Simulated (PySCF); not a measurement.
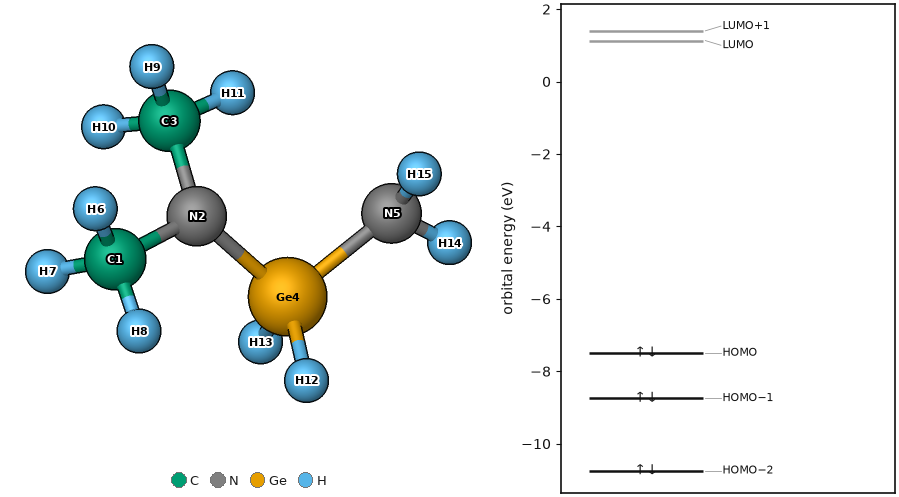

C₂H₁₀GeN₂, SMILES C[N](C)[GeH2][NH2], singlet. Kohn-Sham orbital energies near the frontier, CAM-B3LYP/def2-SVPD, PySCF 2.14.0, at a GFN2-xTB geometry (no frequency check), isolated molecule; empty levels in grey, levels within 0.03 eV side by side.

Where do the frontier orbitals lie?

HOMO at −7.49 eV, LUMO at 1.13 eV, 8.62 eV apart.

How far below the HOMO does the next level lie?

1.25 eV.

Caveats: the tight-binding geometry is rougher than a DFT one and adds to the error; one conformer of a flexible molecule; empty levels above zero depend strongly on the basis.

Cost: the TDDFT CAM-B3LYP/def2-SVPD run behind this (15 atoms in its input) took 23 s (wall time) on one thread (processor not recorded).
